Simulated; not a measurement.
# CuAgF: lattice vibrations and screening, part 2 of 3

This session takes CuAgF and sets out to find the equilibrium cell, compute its response, tighten the relaxation for response calculations and get the zone-centre modes.

DFT PBE+D3(BJ), scalar-relativistic, plane waves, PAW. The steps go on from the part before. The cell was made up by rule, so the compound may not exist in this form.

## Step 3: A loose first relaxation

Changes to input.yaml since step 2:

```diff
@@ -22 +22,6 @@
   eigenvalues: true
+relax:
+  adjacent_minimum: "off"
+  f_tol: 0.05
+  max_steps: 80
+  cell: { stress_tol: 0.5 }
```

The run is started by

```console
$ dft run input.yaml --threads 1 --pin off --max-ram 3072MiB --backend cpu --events-out ev --progress --plain --runs-dir out
```

What it wrote:

```text
Warning: RAYON_NUM_THREADS=1 ignored (pool sized by the plan → 1); use --threads N
Engine: dft, aarch64-unknown-linux-gnu
Pseudopotentials: kind: paw
Pseudopotential: Cu, paw, valence charge 19, recommended cutoff 420 eV (normal), Cu.paw
Pseudopotential: Ag, paw, valence charge 19, recommended cutoff 420 eV (normal), Ag.paw
Pseudopotential: F, paw, valence charge 7, recommended cutoff 420 eV (normal), F.paw
Functional definition: PBE
  parameter kappa = 0.804
  parameter beta = 0.06672455060314922
  exchange = pbe_x(kappa = kappa, mu = beta*pi^2/3)
  correlation = pbe_c(beta = beta)
Crystal: 3 atoms, lattice volume = 39.713 Å³
Basis set: ecut = 420 eV, 787 PW (Γ), exchange–correlation on 40×40×80 points (8 copies of the dense FFT grid, shifted against one another)
Bands: 27, of which v1, the nominal top of the filled ones, is band 23 counted from 1 (22 counted from 0)
Symmetry: 6 space group operations
Space group: P3m1 (ITA 156), of the structure as read, at distance tolerance 3.4e-5 Å
k-points: 24 of 144 (time reversal used)
Non-local potential: Cu, projectors of the file, l = 0: 3, l = 1: 2, l = 2: 3, l = 3: 1
Non-local potential: Ag, projectors of the file, l = 0: 3, l = 1: 2, l = 2: 2, l = 3: 1
Non-local potential: F, projectors of the file, l = 0: 2, l = 1: 2, l = 2: 1
PAW form: soft (Blöchl's): semilocal exchange-correlation on the pseudo side does not see the compensation charge
PAW one-centre angular grid: Cu, 590 points (default); XC on 64 Gauss nodes
PAW one-centre angular grid: Ag, 590 points (default); XC on 64 Gauss nodes
PAW one-centre angular grid: F, 110 points (default); XC on 64 Gauss nodes
Initial density: superposition of atomic densities (neutral atoms: chi_scale 0, normalization atom), corrected by the library's trained network
Initial wavefunctions: pseudopotential atomic-orbital guess
Functional: x = pbe(κ = 0.804, μ = 0.2195149727645171), c = pbe(β = 0.06672455060314922)
SCF iter   1: F=—  HF=-15024.078286 eV  |F-HF|=—  |Δ(HF+E_count)|=         —  Δρ=4.02e-3  dr2=3.94e-3  ethr=1.77e-3  ⟨swp⟩=5.7  Hψ=2357  notcnv=0
preconditioner: auto → LDOS  [insulator: Δε(μ)=0.187 eV  Ē_g=11.643 eV  σ=0.100 eV  W_gap=0.55  n_scr=22 (ndim 8)  ℏωp=31.7 eV  f_vac=0.011  D(μ)=0.82/eV (n_scr^D=2)  ε∞_Penn≈8.4  β→1.0]
SCF iter   2: F=—  HF=-15024.078221 eV  |F-HF|=—  |Δ(HF+E_count)|=   6.51e-5  Δρ=1.46e-3  dr2=4.71e-4  ethr=8.76e-6  ⟨swp⟩=2.0  Hψ=1263  notcnv=0
SCF iter   3: F=—  HF=-15024.078290 eV  |F-HF|=—  |Δ(HF+E_count)|=   6.93e-5  Δρ=1.97e-3  dr2=9.11e-4  ethr=1.05e-6  ⟨swp⟩=2.0  Hψ=1180  notcnv=0
SCF iter   4: F=—  HF=-15024.078078 eV  |F-HF|=—  |Δ(HF+E_count)|=   2.13e-4  Δρ=3.85e-4  dr2=5.14e-5  ethr=1.05e-6  ⟨swp⟩=2.0  Hψ=1008  notcnv=0
SCF iter   5: F=—  HF=-15024.078047 eV  |F-HF|=—  |Δ(HF+E_count)|=   3.06e-5  Δρ=1.43e-4  dr2=5.81e-6  ethr=1.14e-7  ⟨swp⟩=2.1  Hψ=933  notcnv=0
SCF iter   6: F=—  HF=-15024.078046 eV  |F-HF|=—  |Δ(HF+E_count)|=   9.10e-7  Δρ=2.67e-5  dr2=1.55e-7  ethr=1.29e-8  ⟨swp⟩=2.3  Hψ=945  notcnv=0
SCF iter   7: F=-15024.078046 eV  HF=-15024.078046 eV  |F-HF|=5.65e-9  |Δ(HF+E_count)|=   4.94e-8  Δρ=7.42e-6  dr2=1.55e-8  ethr=2.22e-10  ⟨swp⟩=5.3  Hψ=2230  notcnv=0
SCF 1 converged in 7 iterations: F = -15024.078046 eV  dr2 = 1.55e-8
relax step   1: F+E_penalty+E_count = -15024.07804601 eV  Δ(F+E_penalty+E_count) = +0.000e0 eV  max|allowed force component| = 1.383e0 eV/Å  Δτ_max = 0.0000 Å  P = -1.554 GPa  Ω = 39.713 Å³  (7 SCF iters, dr2 threshold 1.00e-7 eV, accepted)
Crystal: 3 atoms, lattice volume = 38.658 Å³
Basis set: ecut = 420 eV, 775 PW (Γ), exchange–correlation on 40×40×80 points (8 copies of the dense FFT grid, shifted against one another)
Initial density: handed on by an earlier stage of this run
Initial wavefunctions: those handed on with the density
iter 1 solved again at ethr=3.36e-4 eV; its pass at ethr=3.10e-3 eV (dr2=1.51e-1 eV) is discarded
SCF iter   1: F=—  HF=-15024.257085 eV  |F-HF|=—  |Δ(HF+E_count)|=         —  Δρ=1.95e-2  dr2=1.52e-1  ethr=3.36e-4  ⟨swp⟩=1.0  Hψ=3122  notcnv=0
preconditioner: auto → LDOS  [insulator: Δε(μ)=0.395 eV  Ē_g=11.809 eV  σ=0.100 eV  W_gap=0.63  n_scr=22 (ndim 8)  ℏωp=32.2 eV  f_vac=0.016  D(μ)=0.88/eV (n_scr^D=2)  ε∞_Penn≈8.4  β→1.0]
SCF iter   2: F=—  HF=-15024.260616 eV  |F-HF|=—  |Δ(HF+E_count)|=   3.53e-3  Δρ=2.20e-2  dr2=1.59e-1  ethr=3.36e-4  ⟨swp⟩=2.4  Hψ=1094  notcnv=0
SCF iter   3: F=—  HF=-15024.217407 eV  |F-HF|=—  |Δ(HF+E_count)|=   4.32e-2  Δρ=4.48e-3  dr2=4.29e-3  ethr=3.36e-4  ⟨swp⟩=2.0  Hψ=1169  notcnv=0  defer=10
SCF iter   4: F=—  HF=-15024.216539 eV  |F-HF|=—  |Δ(HF+E_count)|=   8.68e-4  Δρ=1.92e-3  dr2=7.96e-4  ethr=9.53e-6  ⟨swp⟩=2.0  Hψ=1132  notcnv=0  defer=10
SCF iter   5: F=—  HF=-15024.216442 eV  |F-HF|=—  |Δ(HF+E_count)|=   9.71e-5  Δρ=7.80e-4  dr2=1.58e-4  ethr=1.77e-6  ⟨swp⟩=2.9  Hψ=1100  notcnv=0  defer=10
SCF iter   6: F=—  HF=-15024.216448 eV  |F-HF|=—  |Δ(HF+E_count)|=   5.35e-6  Δρ=3.83e-4  dr2=4.06e-5  ethr=3.51e-7  ⟨swp⟩=1.4  Hψ=734  notcnv=0  defer=10
SCF iter   7: F=—  HF=-15024.216444 eV  |F-HF|=—  |Δ(HF+E_count)|=   3.36e-6  Δρ=1.21e-4  dr2=4.05e-6  ethr=9.02e-8  ⟨swp⟩=1.4  Hψ=666  notcnv=0  defer=10
SCF iter   8: F=-15024.216444 eV  HF=-15024.216444 eV  |F-HF|=2.13e-8  |Δ(HF+E_count)|=   5.37e-7  Δρ=1.84e-5  dr2=6.66e-8  ethr=6.67e-10  ⟨swp⟩=4.7  Hψ=2561  notcnv=0
SCF 2 converged in 8 iterations: F = -15024.216444 eV  dr2 = 6.66e-8
relax step   2: F+E_penalty+E_count = -15024.21644358 eV  Δ(F+E_penalty+E_count) = -1.384e-1 eV  max|allowed force component| = 8.328e-1 eV/Å  Δτ_max = 0.0856 Å  P = -0.094 GPa  Ω = 38.658 Å³  energy of the carried Pulay correction = +2.441e-3 eV  (8 SCF iters, dr2 threshold 3.00e-7 eV, accepted)
Crystal: 3 atoms, lattice volume = 36.944 Å³
Basis set: ecut = 420 eV, 725 PW (Γ), exchange–correlation on 40×40×80 points (8 copies of the dense FFT grid, shifted against one another)
iter 1 solved again at ethr=8.65e-4 eV; its pass at ethr=3.10e-3 eV (dr2=3.89e-1 eV) is discarded
SCF iter   1: F=—  HF=-15024.383196 eV  |F-HF|=—  |Δ(HF+E_count)|=         —  Δρ=3.32e-2  dr2=3.88e-1  ethr=8.65e-4  ⟨swp⟩=1.0  Hψ=3179  notcnv=0
preconditioner: auto → none  [insulator: Δε(μ)=0.787 eV  Ē_g=12.311 eV  σ=0.100 eV  W_gap=0.58  n_scr=10 (ndim 8)  ℏωp=32.9 eV  f_vac=0.009  D(μ)=1.03/eV (n_scr^D=2)  ε∞_Penn≈8.1]
SCF iter   2: F=—  HF=-15024.277689 eV  |F-HF|=—  |Δ(HF+E_count)|=   1.06e-1  Δρ=1.21e-2  dr2=2.93e-2  ethr=8.62e-4  ⟨swp⟩=2.1  Hψ=1082  notcnv=0
SCF iter   3: F=—  HF=-15024.273234 eV  |F-HF|=—  |Δ(HF+E_count)|=   4.45e-3  Δρ=5.49e-3  dr2=6.51e-3  ethr=6.51e-5  ⟨swp⟩=2.0  Hψ=1133  notcnv=0  defer=4
SCF iter   4: F=—  HF=-15024.271740 eV  |F-HF|=—  |Δ(HF+E_count)|=   1.49e-3  Δρ=2.42e-3  dr2=5.65e-4  ethr=1.45e-5  ⟨swp⟩=2.0  Hψ=955  notcnv=0  defer=4
SCF iter   5: F=—  HF=-15024.271747 eV  |F-HF|=—  |Δ(HF+E_count)|=   6.91e-6  Δρ=5.15e-4  dr2=2.99e-5  ethr=1.26e-6  ⟨swp⟩=2.3  Hψ=933  notcnv=0  defer=4
SCF iter   6: F=—  HF=-15024.271744 eV  |F-HF|=—  |Δ(HF+E_count)|=   2.93e-6  Δρ=8.65e-5  dr2=6.97e-7  ethr=6.64e-8  ⟨swp⟩=2.0  Hψ=921  notcnv=0  defer=3
SCF iter   7: F=-15024.271745 eV  HF=-15024.271745 eV  |F-HF|=3.19e-9  |Δ(HF+E_count)|=   3.47e-7  Δρ=1.99e-5  dr2=5.51e-8  ethr=6.67e-10  ⟨swp⟩=6.2  Hψ=2730  notcnv=0
SCF 3 converged in 7 iterations: F = -15024.271745 eV  dr2 = 5.51e-8
relax step   3: F+E_penalty+E_count = -15024.27174474 eV  Δ(F+E_penalty+E_count) = -5.530e-2 eV  max|allowed force component| = 3.711e-1 eV/Å  Δτ_max = 0.1410 Å  P = +6.826 GPa  Ω = 36.944 Å³  energy of the carried Pulay correction = +6.547e-3 eV  (7 SCF iters, dr2 threshold 3.00e-7 eV, accepted)
Crystal: 3 atoms, lattice volume = 38.771 Å³
iter 1 solved again at ethr=1.74e-4 eV; its pass at ethr=3.10e-3 eV (dr2=7.85e-2 eV) is discarded
SCF iter   1: F=—  HF=-15024.335698 eV  |F-HF|=—  |Δ(HF+E_count)|=         —  Δρ=9.29e-3  dr2=7.87e-2  ethr=1.74e-4  ⟨swp⟩=1.0  Hψ=3128  notcnv=0
preconditioner: auto → LDOS  [metal: Δε(μ)=0.109 eV  Ē_g=11.965 eV  σ=0.100 eV  W_gap=0.49  n_scr=22 (ndim 8)  ℏωp=32.1 eV  f_vac=0.018  D(μ)=0.90/eV (n_scr^D=2)  β→1.0]
SCF iter   2: F=—  HF=-15024.317207 eV  |F-HF|=—  |Δ(HF+E_count)|=   1.85e-2  Δρ=8.35e-3  dr2=2.33e-2  ethr=1.74e-4  ⟨swp⟩=2.1  Hψ=1062  notcnv=0
SCF iter   3: F=—  HF=-15024.314701 eV  |F-HF|=—  |Δ(HF+E_count)|=   2.51e-3  Δρ=4.31e-3  dr2=9.22e-3  ethr=5.17e-5  ⟨swp⟩=2.0  Hψ=1223  notcnv=0  defer=9
SCF iter   4: F=—  HF=-15024.312580 eV  |F-HF|=—  |Δ(HF+E_count)|=   2.12e-3  Δρ=1.95e-3  dr2=1.52e-3  ethr=2.05e-5  ⟨swp⟩=2.1  Hψ=938  notcnv=0  defer=9
SCF iter   5: F=—  HF=-15024.312272 eV  |F-HF|=—  |Δ(HF+E_count)|=   3.08e-4  Δρ=8.98e-4  dr2=2.58e-4  ethr=3.39e-6  ⟨swp⟩=2.0  Hψ=942  notcnv=0  defer=9
SCF iter   6: F=—  HF=-15024.312227 eV  |F-HF|=—  |Δ(HF+E_count)|=   4.47e-5  Δρ=4.87e-4  dr2=6.74e-5  ethr=5.72e-7  ⟨swp⟩=2.4  Hψ=961  notcnv=0  defer=5
SCF iter   7: F=—  HF=-15024.312219 eV  |F-HF|=—  |Δ(HF+E_count)|=   8.79e-6  Δρ=7.37e-5  dr2=1.49e-6  ethr=1.50e-7  ⟨swp⟩=2.0  Hψ=765  notcnv=0  defer=5
SCF iter   8: F=-15024.312218 eV  HF=-15024.312218 eV  |F-HF|=7.55e-10  |Δ(HF+E_count)|=   1.82e-7  Δρ=1.03e-5  dr2=2.02e-8  ethr=6.67e-10  ⟨swp⟩=6.1  Hψ=2678  notcnv=0
SCF 4 converged in 8 iterations: F = -15024.312218 eV  dr2 = 2.02e-8
relax step   4: F+E_penalty+E_count = -15024.31221843 eV  Δ(F+E_penalty+E_count) = -4.047e-2 eV  max|allowed force component| = 1.751e-1 eV/Å  Δτ_max = 0.0256 Å  P = +0.011 GPa  Ω = 38.771 Å³  energy of the carried Pulay correction = +2.176e-3 eV  (8 SCF iters, dr2 threshold 3.00e-7 eV, accepted)
Crystal: 3 atoms, lattice volume = 38.876 Å³
iter 1 solved again at ethr=1.95e-5 eV; its pass at ethr=3.10e-3 eV (dr2=8.79e-3 eV) is discarded
SCF iter   1: F=—  HF=-15024.318616 eV  |F-HF|=—  |Δ(HF+E_count)|=         —  Δρ=4.78e-3  dr2=9.10e-3  ethr=1.95e-5  ⟨swp⟩=1.1  Hψ=2528  notcnv=0
preconditioner: auto → LDOS  [metal: Δε(μ)=0.103 eV  Ē_g=11.929 eV  σ=0.100 eV  W_gap=0.49  n_scr=22 (ndim 8)  ℏωp=32.1 eV  f_vac=0.018  D(μ)=0.93/eV (n_scr^D=2)  β→1.0]
SCF iter   2: F=—  HF=-15024.317597 eV  |F-HF|=—  |Δ(HF+E_count)|=   1.02e-3  Δρ=3.49e-3  dr2=4.68e-3  ethr=1.95e-5  ⟨swp⟩=2.0  Hψ=997  notcnv=0
SCF iter   3: F=—  HF=-15024.316293 eV  |F-HF|=—  |Δ(HF+E_count)|=   1.30e-3  Δρ=1.71e-3  dr2=8.27e-4  ethr=1.04e-5  ⟨swp⟩=2.0  Hψ=974  notcnv=0
SCF iter   4: F=—  HF=-15024.316055 eV  |F-HF|=—  |Δ(HF+E_count)|=   2.39e-4  Δρ=5.12e-4  dr2=8.09e-5  ethr=1.84e-6  ⟨swp⟩=2.2  Hψ=1080  notcnv=0
SCF iter   5: F=—  HF=-15024.316064 eV  |F-HF|=—  |Δ(HF+E_count)|=   8.84e-6  Δρ=2.41e-4  dr2=1.87e-5  ethr=1.80e-7  ⟨swp⟩=2.2  Hψ=984  notcnv=0
SCF iter   6: F=—  HF=-15024.316061 eV  |F-HF|=—  |Δ(HF+E_count)|=   2.10e-6  Δρ=9.37e-5  dr2=1.86e-6  ethr=4.16e-8  ⟨swp⟩=2.0  Hψ=938  notcnv=0
SCF iter   7: F=-15024.316061 eV  HF=-15024.316061 eV  |F-HF|=7.01e-8  |Δ(HF+E_count)|=   1.10e-7  Δρ=2.25e-5  dr2=1.12e-7  ethr=6.67e-10  ⟨swp⟩=3.0  Hψ=2361  notcnv=0
SCF 5 converged in 7 iterations: F = -15024.316061 eV  dr2 = 1.12e-7
relax step   5: F+E_penalty+E_count = -15024.31606132 eV  Δ(F+E_penalty+E_count) = -3.843e-3 eV  max|allowed force component| = 5.546e-2 eV/Å  Δτ_max = 0.0219 Å  P = +0.002 GPa  Ω = 38.876 Å³  energy of the carried Pulay correction = +1.932e-3 eV  (7 SCF iters, dr2 threshold 3.00e-7 eV, accepted)
Crystal: 3 atoms, lattice volume = 38.942 Å³
iter 1 solved again at ethr=4.14e-6 eV; its pass at ethr=3.10e-3 eV (dr2=1.87e-3 eV) is discarded
SCF iter   1: F=—  HF=-15024.316959 eV  |F-HF|=—  |Δ(HF+E_count)|=         —  Δρ=2.26e-3  dr2=1.94e-3  ethr=4.14e-6  ⟨swp⟩=2.2  Hψ=2906  notcnv=0
preconditioner: auto → LDOS  [insulator: Δε(μ)=0.116 eV  Ē_g=11.926 eV  σ=0.100 eV  W_gap=0.53  n_scr=22 (ndim 8)  ℏωp=32.0 eV  f_vac=0.018  D(μ)=0.92/eV (n_scr^D=2)  ε∞_Penn≈8.2  β→1.0]
SCF iter   2: F=—  HF=-15024.316639 eV  |F-HF|=—  |Δ(HF+E_count)|=   3.20e-4  Δρ=1.29e-3  dr2=5.73e-4  ethr=4.14e-6  ⟨swp⟩=2.0  Hψ=981  notcnv=0
SCF iter   3: F=—  HF=-15024.316464 eV  |F-HF|=—  |Δ(HF+E_count)|=   1.75e-4  Δρ=5.04e-4  dr2=1.00e-4  ethr=1.27e-6  ⟨swp⟩=2.0  Hψ=975  notcnv=0
SCF iter   4: F=—  HF=-15024.316452 eV  |F-HF|=—  |Δ(HF+E_count)|=   1.23e-5  Δρ=3.31e-4  dr2=3.14e-5  ethr=2.23e-7  ⟨swp⟩=2.1  Hψ=1012  notcnv=0
SCF iter   5: F=—  HF=-15024.316448 eV  |F-HF|=—  |Δ(HF+E_count)|=   3.78e-6  Δρ=1.23e-4  dr2=4.99e-6  ethr=6.98e-8  ⟨swp⟩=2.0  Hψ=767  notcnv=0
SCF iter   6: F=—  HF=-15024.316447 eV  |F-HF|=—  |Δ(HF+E_count)|=   7.87e-7  Δρ=4.71e-5  dr2=3.66e-7  ethr=1.11e-8  ⟨swp⟩=2.3  Hψ=905  notcnv=0
SCF iter   7: F=-15024.316447 eV  HF=-15024.316447 eV  |F-HF|=7.41e-9  |Δ(HF+E_count)|=   2.43e-8  Δρ=1.11e-5  dr2=2.09e-8  ethr=4.27e-10  ⟨swp⟩=4.3  Hψ=2229  notcnv=0
SCF 6 converged in 7 iterations: F = -15024.316447 eV  dr2 = 2.09e-8
relax step   6: F+E_penalty+E_count = -15024.31644726 eV  Δ(F+E_penalty+E_count) = -3.859e-4 eV  max|allowed force component| = 1.144e-2 eV/Å  Δτ_max = 0.0096 Å  P = -0.052 GPa  Ω = 38.942 Å³  energy of the carried Pulay correction = +1.778e-3 eV  (7 SCF iters, dr2 threshold 1.92e-7 eV, accepted)
Initial wavefunctions: pseudopotential atomic-orbital guess (no wavefunctions were taken with the density)
iter 1 solved again at ethr=5.34e-9 eV; its pass at ethr=3.10e-3 eV (dr2=2.40e-6 eV) is discarded
SCF iter   1: F=—  HF=-15024.314818 eV  |F-HF|=—  |Δ(HF+E_count)|=         —  Δρ=1.44e-4  dr2=1.18e-6  ethr=5.34e-9  ⟨swp⟩=3.5  Hψ=4262  notcnv=0
preconditioner: auto → LDOS  [insulator: Δε(μ)=0.132 eV  Ē_g=11.927 eV  σ=0.100 eV  W_gap=0.56  n_scr=22 (ndim 8)  ℏωp=32.0 eV  f_vac=0.018  D(μ)=0.90/eV (n_scr^D=2)  ε∞_Penn≈8.2  β→1.0]
SCF iter   2: F=—  HF=-15024.314844 eV  |F-HF|=—  |Δ(HF+E_count)|=   2.60e-5  Δρ=1.26e-4  dr2=3.98e-6  ethr=2.62e-9  ⟨swp⟩=2.0  Hψ=1190  notcnv=0
SCF iter   3: F=—  HF=-15024.314843 eV  |F-HF|=—  |Δ(HF+E_count)|=   6.50e-7  Δρ=4.20e-5  dr2=6.08e-7  ethr=2.62e-9  ⟨swp⟩=2.0  Hψ=1190  notcnv=0
SCF iter   4: F=—  HF=-15024.314843 eV  |F-HF|=—  |Δ(HF+E_count)|=   7.64e-8  Δρ=4.49e-5  dr2=4.83e-7  ethr=1.35e-9  ⟨swp⟩=2.0  Hψ=1190  notcnv=0
SCF iter   5: F=—  HF=-15024.314843 eV  |F-HF|=—  |Δ(HF+E_count)|=   7.95e-8  Δρ=2.21e-5  dr2=1.28e-7  ethr=1.07e-9  ⟨swp⟩=2.0  Hψ=692  notcnv=0
SCF iter   6: F=—  HF=-15024.314843 eV  |F-HF|=—  |Δ(HF+E_count)|=   2.40e-8  Δρ=6.55e-6  dr2=1.12e-8  ethr=2.83e-10  ⟨swp⟩=2.0  Hψ=751  notcnv=0
SCF iter   7: F=-15024.314843 eV  HF=-15024.314843 eV  |F-HF|=9.46e-11  |Δ(HF+E_count)|=   1.71e-9  Δρ=8.42e-7  dr2=1.77e-10  ethr=6.67e-12  ⟨swp⟩=3.0  Hψ=2277  notcnv=0
SCF 7 converged in 7 iterations: F = -15024.314843 eV  dr2 = 1.77e-10
relax step   7: F+E_penalty+E_count = -15024.31484323 eV  Δ(F+E_penalty+E_count) = +1.604e-3 eV  max|allowed force component| = 1.102e-2 eV/Å  Δτ_max = 0.0000 Å  P = -0.097 GPa  Ω = 38.942 Å³  stress off target by 1.03e-1 GPa  SCF on the basis re-selected at this cell (its energy is not comparable with the rows above)  (7 SCF iters)
basis re-selected at this cell: Δ(F+E_penalty+E_count) = +1.604e-3 eV, ΔP = -0.045 GPa vs the last step (what re-selecting the basis moved, of the pressure what is left beyond the Pulay correction that the steps carried, after the strain that the cell walked since its last selection, with what the two solves' SCF thresholds leave and, on support functions, any second-order correction that the steps lacked; it is no measure of the basis error at this ecutwfc). This SCF's stress stands 1.03e-1 GPa from its target on what of the cell is left free (relax.cell.stress_tol is 5.00e-1 GPa) and its largest allowed force component is 1.10e-2 eV/Å (relax.f_tol is 5.00e-2 eV/Å): within both
SCF converged after 7 iterations
Free energy (F): -15024.314843 eV
Harris-Foulkes:  -15024.314843 eV  (|F-HF|=9.46e-11)
Internal energy: -15024.310319 eV  (E = F + TS)
E sigma→0 (E₀):  -15024.312581 eV
Entropy (-TS):   -0.004524 eV (-1.508 meV/atom)
Fermi energy:    13.403959 eV
--- Per-component energies (eV) ---
  E_band       = -686.413813
  E_kinetic    = 1033.479580
  E_local      = -7475.187537  (includes V_loc(G=0)·N_el)
  E_nonlocal   = 556.097548
  E_hartree    = 3298.605508
  E_xc         = -351.951170
  E_vxc        = -449.703445  (∫ρ·V_xc dr)
  E_paw        = -5775.717824  (= ΣΔE_a)
  E_vpaw       = -948.314410  (= ΣTr[D̂ρ^β])
  E_aug_tail   = 0.002546  (compensation charges beyond the density's cutoff)
  E_ewald      = -6308.591372
  E_disp       = -1.047599  (pairwise vdW)
  E_smearing   = -0.004524  (= −TS)
  E_closure    = -0.000000  (closes the sum)
  Σ components = -15024.314843   (vs F -15024.314843, Δ=0.00e0)
--- Forces (eV/Å), atoms counted from 1 ---
  atom   1  Cu    -0.00000000     0.00000000     0.01101703
  atom   2  Ag     0.00000000     0.00000000    -0.00538030
  atom   3  F      0.00000000    -0.00000000    -0.00564461
  max |Σ_I F_I| component: 7.89e-6 eV/Å
--- Stress (GPa, compression-positive) ---
       -0.094290      -0.000000       0.000000
        0.000000      -0.094290      -0.000000
        0.000000      -0.000000      -0.102632
  P = ⅓ Tr σ = -0.0971 GPa (-0.971 kbar)
--- Band table (eV; the first three rows and the last of 24) ---
  k-point 0: bands = ["-98.0646", "-78.2492", "-55.4639", "-55.4632", "-55.4632", "-41.6915", "-41.6915", "-41.6877", "-10.2620", "6.5424", "6.9290", "8.6797", "8.8861", "8.8861", "9.3521", "9.3521", "10.0214", "10.0214", "11.4465", "11.7832", "11.7832", "12.4465", "12.4465", "16.2546", "17.7469", "28.4606", "30.2404"]
  k-point 1: bands = ["-98.0646", "-78.2492", "-55.4639", "-55.4632", "-55.4632", "-41.6915", "-41.6915", "-41.6877", "-10.2602", "5.9051", "7.5306", "8.8522", "8.8522", "9.1155", "9.3213", "9.3213", "10.1329", "10.1329", "11.3995", "11.7857", "11.7857", "12.3902", "12.3902", "14.5888", "19.6956", "26.4992", "30.1811"]
  k-point 2: bands = ["-98.0646", "-78.2492", "-55.4639", "-55.4632", "-55.4632", "-41.6915", "-41.6915", "-41.6877", "-10.2584", "5.6030", "7.7236", "8.8198", "8.8198", "9.2990", "9.2990", "9.8330", "10.2381", "10.2381", "11.2376", "11.7873", "11.7873", "12.3309", "12.3309", "13.5143", "21.3940", "24.6848", "30.2230"]
  k-point 23: bands = ["-98.0626", "-78.2337", "-55.4786", "-55.4785", "-55.4611", "-41.7930", "-41.7927", "-41.6682", "-9.7710", "7.3723", "7.4278", "7.4951", "8.6923", "8.7349", "9.5115", "9.5710", "9.7597", "11.6559", "11.8333", "12.1079", "12.2005", "12.4687", "17.4403", "17.5526", "18.9330", "21.5690", "21.9774"]
--- Relaxed structure (6 steps of the walk, 6 accepted, 1 SCFs on fresh bases) ---
  F+E_penalty+E_count = -15024.31484323 eV   max|allowed force component| = 1.102e-2 eV/Å   (the final SCF, on the basis selected at the relaxed cell)
  cell:  # Å, volume = 38.9416 Å³
    - [2.8560384550939566, 2.8581265487622276e-11, -1.776713076602268e-18]
    - [-1.4280192275717305, 2.473401856282338, 8.883565383011366e-19]
    - [-3.3942737060646375e-18, -3.396267391909317e-29, 5.512581587124613]
  atoms:
    - { symbol: Cu, position: [0.33333333333333337, 0.6666666666666667, 0.706108220258617] }
    - { symbol: Ag, position: [0.6666666666666666, 0.3333333333333333, 0.3326905151027553] }
    - { symbol: F, position: [-4.751128029686161e-18, -1.8973945385992045e-33, -0.03879873536137221] }
```

Wall time 23 s (1 thread of Arm Neoverse V2, shared host); peak memory 0.33 GiB.

Step by step:

```
step  energy from step 1 (eV/cell)  largest force component (eV/Å)  pressure (GPa)  volume (Å³)
   1                        0.0000                          1.3829           -1.55        39.71
   2                       -0.1384                          0.8328           -0.09        38.66
   3                       -0.1937                          0.3711            6.83        36.94
   4                       -0.2342                          0.1751            0.01        38.77
   5                       -0.2380                          0.0555            0.00        38.88
   6                       -0.2384                          0.0114           -0.05        38.94
   7                       -0.2368                          0.0110           -0.10        38.94
```

Step 1 is the start. Step 7 repeats the geometry before it on a plane-wave basis chosen anew for that cell, so its energy need not be comparable with the rows above.

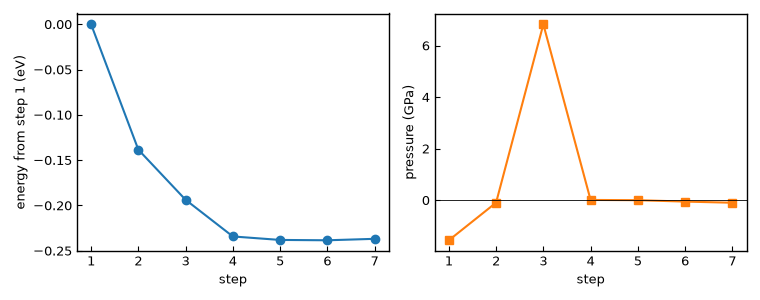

Energy and pressure along the relaxation.

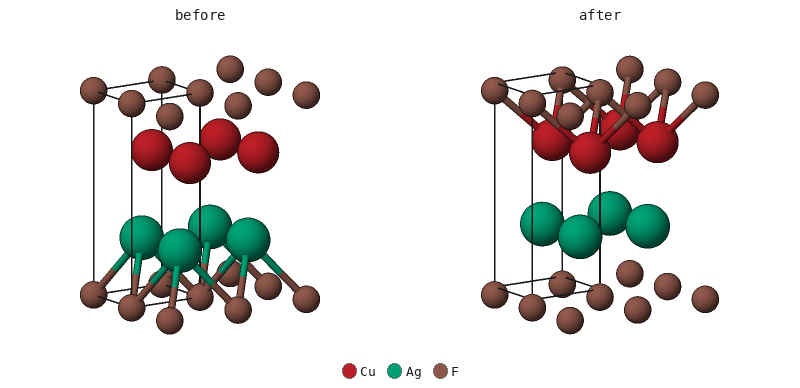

The structure before (left) and after (right) the relaxation, drawn at the same scale.

|  | before | after | change |
| --- | --- | --- | --- |
| a (Å) | 2.885 | 2.856 | -1.0 % |
| b (Å) | 2.885 | 2.856 | -1.0 % |
| c (Å) | 5.511 | 5.513 | 0.0 % |
| volume (Å³/atom) | 13.24 | 12.98 | -1.9 % |
| shortest distance (Å) | 2.366 | 2.167 | -8.4 % |
| space group (0.01 Å) | P3m1 | P3m1 | same |

The run keeps the 6 symmetry operations of the start, so it could not have lowered the symmetry.

[end of part 2 of 3]
